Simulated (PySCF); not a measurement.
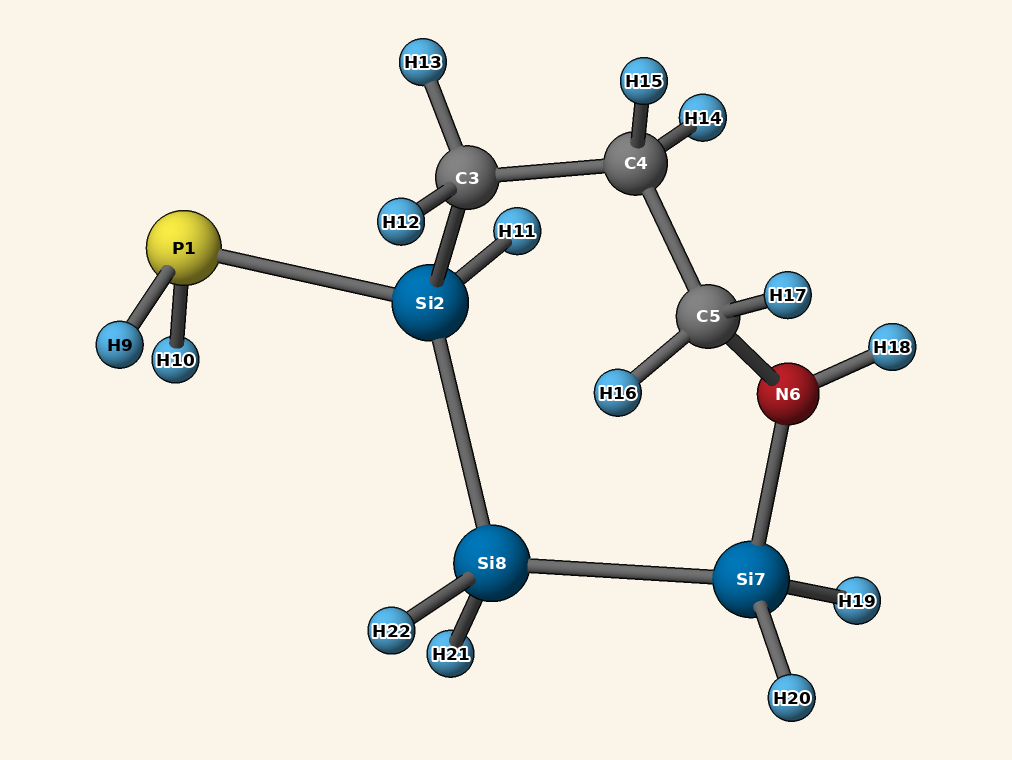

The questions are on isotropic NMR shieldings of the H atoms. The geometry was computed by an optimisation with GFN2-xTB. No frequency run is at hand to confirm it as a minimum. Level of theory: GIAO PBE0/pcSseg-1 NMR shielding, non-relativistic, gas phase (PySCF 2.14.0).

**Which H atom is the most shielded (lowest chemical shift)?**

H18 (31.47 ppm).

**Which H atom is the least shielded (highest chemical shift)?**

H20 (26.64 ppm).

**How wide is the range of H shifts?**

4.83 ppm.

Give the isotropic NMR shieldings of the H atoms atom by atom.

```json
{"atom": "H9", "σ (ppm)": "30.81"}
{"atom": "H10", "σ (ppm)": "30.68"}
{"atom": "H11", "σ (ppm)": "27.24"}
{"atom": "H12", "σ (ppm)": "31.02"}
{"atom": "H13", "σ (ppm)": "30.31"}
{"atom": "H14", "σ (ppm)": "30.41"}
{"atom": "H15", "σ (ppm)": "29.54"}
{"atom": "H16", "σ (ppm)": "29.77"}
{"atom": "H17", "σ (ppm)": "28.16"}
{"atom": "H18", "σ (ppm)": "31.47"}
{"atom": "H19", "σ (ppm)": "26.86"}
{"atom": "H20", "σ (ppm)": "26.64"}
{"atom": "H21", "σ (ppm)": "28.11"}
{"atom": "H22", "σ (ppm)": "28.01"}
```

The geometry is semi-empirical. Around P, Si such bond lengths and angles can be off by a tenth of an ångström or more and by several degrees, and values that hang on the shape move with them.

Time and hardware: the PBE0/pcSseg-1 NMR shielding run behind this (22 atoms in its input) took 99 s of wall time on one thread of Arm Neoverse N1, with a peak memory of 1 GiB. The host was shared with other jobs, which can slow a run.
